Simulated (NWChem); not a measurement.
## Polarizability calculation of CuCl

System: CuCl, SMILES [Cl][Cu].
Method: HF/def2-TZVP, RHF (NWChem 7.3.0).

The geometry comes from this level: PBE0-D4/def2-TZVP.

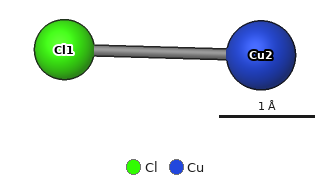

The input geometry (ball-and-stick view, seen at a tilt; atoms are numbered from 1 in the order of the input). Sticks mark near contacts. Bond lengths as drawn: Cl–Cu 2.08 Å.

Input file:
```
start struct
memory 2200 mb

geometry noautosym nocenter noautoz
Cl     0.898300    -0.345200     0.446400
Cu    -0.868800     0.285000    -0.442400
end

basis spherical bse
* library def2-TZVP
end

scf
thresh 1e-08
maxiter 80
tol2e 1e-06
print low
end

property
response 1 0
end

task scf property
```

Command:
```bash
nwchem struct.nw > struct.out
```

Output:
```
Northwest Computational Chemistry Package (NWChem) 7.3.0
             --------------------------------------------------------

           Job information
           ---------------

    nwchem branch   = 7.3.0
    use scalapack   = T
    input           = struct.nw
    prefix          = struct.
    data base       = ./struct.db
    status          = startup
    nproc           =        1

           Memory information
           ------------------

    heap     =     72089594 doubles =      550.0 Mbytes
    stack    =     72089599 doubles =      550.0 Mbytes
    global   =    144179200 doubles =     1100.0 Mbytes (distinct from heap & stack)
    total    =    288358393 doubles =     2200.0 Mbytes
    verify   = yes
    hardfail = no

           Directory information
           ---------------------

  0 permanent = .
  0 scratch   = .

                                NWChem Input Module
                                -------------------

 Scaling coordinates for geometry "geometry" by  1.889725989
 (inverse scale =  0.529177249)

                             Geometry "geometry" -> ""
                             -------------------------

 Output coordinates in angstroms (scale by  1.889725989 to convert to a.u.)

  No.       Tag          Charge          X              Y              Z
 ---- ---------------- ---------- -------------- -------------- --------------
    1 Cl                  17.0000     0.89830000    -0.34520000     0.44640000
    2 Cu                  29.0000    -0.86880000     0.28500000    -0.44240000

      Atomic Mass
      -----------

      Cl                34.968850
      Cu                62.929800

 Effective nuclear repulsion energy (a.u.)     125.6670863935

            Nuclear Dipole moment (a.u.)
            ----------------------------
        X                 Y               Z
 ---------------- ---------------- ----------------
   -18.7538296833     4.5289173042    -9.9036759610

            XYZ format geometry
            -------------------
     2
 geometry
 Cl                    0.89830000    -0.34520000     0.44640000
 Cu                   -0.86880000     0.28500000    -0.44240000

 ==============================================================================
                                internuclear distances
 ------------------------------------------------------------------------------
       center one      |      center two      | atomic units |  angstroms
 ------------------------------------------------------------------------------
    2 Cu               |   1 Cl               |     3.92306  |     2.07600
 ------------------------------------------------------------------------------
                         number of included internuclear distances:          1
 ==============================================================================

 Summary of "ao basis" -> "" (spherical)
 ------------------------------------------------------------------------------
       Tag                 Description            Shells   Functions and Types
 ---------------- ------------------------------  ------  ---------------------
 *                         def2-TZVP                  on all atoms

                              NWChem Property Module
                              ----------------------

                      Basis "ao basis" -> "ao basis" (spherical)
                      -----
  [basis functions not shown]

 Summary of "ao basis" -> "ao basis" (spherical)
 ------------------------------------------------------------------------------
       Tag                 Description            Shells   Functions and Types
 ---------------- ------------------------------  ------  ---------------------
 Cl                        def2-TZVP                13       37   5s5p2d1f
 Cu                        def2-TZVP                15       45   6s4p4d1f

                                 NWChem SCF Module
                                 -----------------

  ao basis        = "ao basis"
  functions       =    82
  atoms           =     2
  closed shells   =    23
  open shells     =     0
  charge          =   0.00
  wavefunction    = RHF
  input vectors   = atomic
  output vectors  = ./struct.movecs
  use symmetry    = F
  symmetry adapt  = F

 Forming initial guess at       0.1s

 Starting SCF solution at       1.2s

       Final RHF  results
       ------------------

         Total SCF energy =  -2098.491855499535
      One-electron energy =  -3176.644985947758
      Two-electron energy =    952.486044054742
 Nuclear repulsion energy =    125.667086393481

        Time for solution =     49.5s

 *** CALLING NEW AORESP DRIVER FOR CLOSED AND OPEN SHELLS ***
 Entering AOResponse driver routine

          ****************
          *** RESPONSE ***
          ****************

          -----------------------------------------------
          Solving response equations for perturbing field
          -----------------------------------------------

 number of frequencies:     1
 frequency in a.u.:  0.0000000E+00
 Perturbing field: electric
 Using El. Dipole Length Gauge

 Setting up CPKS with frequency omega =      0.00000000 a.u.

 STATIC response

                                NWChem CPHF Module
                                ------------------

  scftype          =     RHF
  nclosed          =       23
  nopen            =        0
  variables        =     1357
  # of vectors     =        3
  tolerance        = 0.10D-03
  level shift      = 0.00D+00
  max iterations   =       50
  max subspace     =       30

 SCF residual:    7.9965335751100061E-010

Iterative solution of linear equations
  No. of variables     1357
  No. of equations        3
  Maximum subspace       30
        Iterations       50
       Convergence  1.0D-04
        Start time     52.4

   iter   nsub   residual    time
   ----  ------  --------  ---------
     1      3    1.05D+00      58.1
     2      6    4.82D-01      64.0
     3      9    6.42D-01      69.8
     4     12    2.36D-01      75.7
     5     15    2.58D-02      81.6
     6     18    1.27D-02      87.4
     7     21    4.55D-03      93.1
     8     24    2.32D-03      98.8
     9     27    4.28D-04     104.5
    10     30    7.56D-05     110.1

 Electric Dipole Response Matrix (nonzero elements):

              1        2        3
    1   27.2717  -2.7690   3.9053
    2   -2.7690  20.4948  -1.3927
    3    3.9053  -1.3927  21.4715

 ------------------------------------------
 average:        23.07935 + I       0.00000

 DFT Linear Response polarizability / au
 Frequency  =       0.0000000 / au
 Wavelength = -999999.0000000 / nm
              X              Y              Z
 -----------------------------------------------
 X      27.2717154     -2.7690275      3.9052854
 Y      -2.7690275     20.4947982     -1.3927409
 Z       3.9052854     -1.3927409     21.4715248
 -----------------------------------------------
 Eigenvalues =      30.2234779     19.5072810     19.5072796
 Isotropic   =      23.0793462
 Anisotropic =      10.7161975
 -----------------------------------------------

 Magnetic Dipole Response Matrix (nonzero elements):
 Optical rotation tensor Beta

 *** static G'=0. Use GPRIME input with finite omega
 *** or better ORBETA without GPRIME for small or zero freq.

 zero matrix

 ------------------------------------------
 average:         0.00000 + I       0.00000

 Exiting AOResponse driver routine

 Task  times  cpu:      110.2s     wall:      110.2s
 Total times  cpu:      110.2s     wall:      110.2s
```

Summary:

| quantity | value |
| --- | --- |
| outcome | converged |
| total energy | −2098.491855 hartree |
| basis functions | 82 |
| hardware | 1 thread of Intel Xeon @ 2.50GHz (Skylake/Cascade Lake), 192 GiB of memory available, shared host |
| wall time | 1.8 min |
| peak memory | 0.1 GiB |
